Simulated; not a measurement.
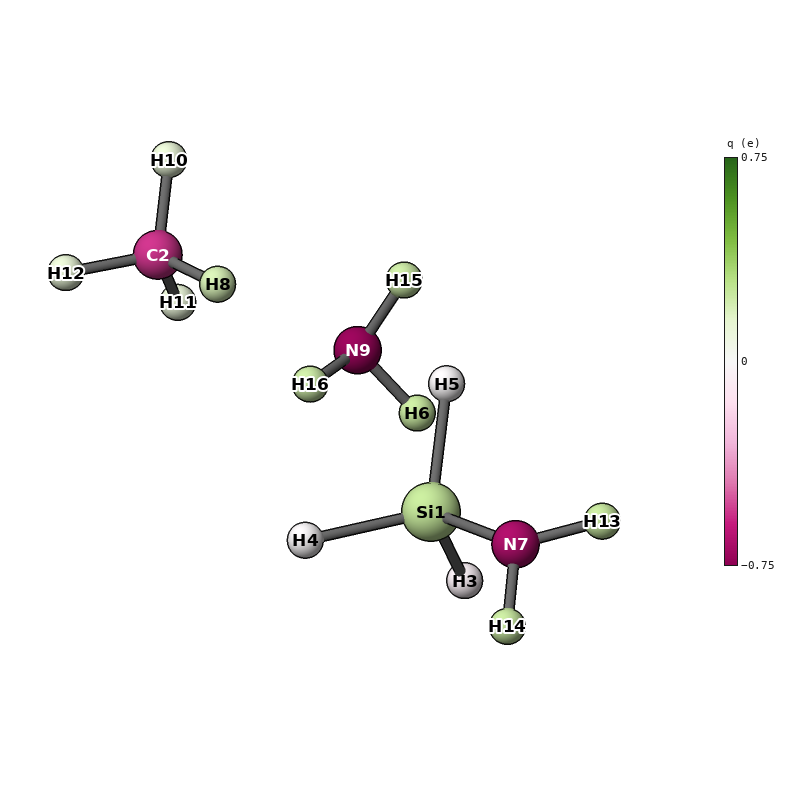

Atoms are coloured by their Mulliken charges. The computed geometry is a stationary point of PBE0-D4/def2-TZVP, a saddle point of order 1. Method: RKS PBE0-D4/def2-TZVP.

Give the Mulliken charges atom by atom.

```json
{"atom": "Si1", "value (e)": "0.26"}
{"atom": "C2", "value (e)": "−0.55"}
{"atom": "H3", "value (e)": "−0.05"}
{"atom": "H4", "value (e)": "−0.01"}
{"atom": "H5", "value (e)": "−0.01"}
{"atom": "H6", "value (e)": "0.24"}
{"atom": "N7", "value (e)": "−0.66"}
{"atom": "H8", "value (e)": "0.20"}
{"atom": "N9", "value (e)": "−0.71"}
{"atom": "H10", "value (e)": "0.12"}
{"atom": "H11", "value (e)": "0.12"}
{"atom": "H12", "value (e)": "0.12"}
{"atom": "H13", "value (e)": "0.24"}
{"atom": "H14", "value (e)": "0.24"}
{"atom": "H15", "value (e)": "0.23"}
{"atom": "H16", "value (e)": "0.23"}
```

Mulliken values depend strongly on the basis set and can even reverse the polarity of a bond.

The PBE0-D4/def2-TZVP vibrational analysis behind this (16 atoms in its input) took 92 s of wall time on 8 threads of Arm Neoverse V2. Launch command: `dft run in.yaml --threads 8 --pin off --events-out ev --progress --plain --max-ram 19148MiB`. The host was shared with other jobs. The program was a development build.
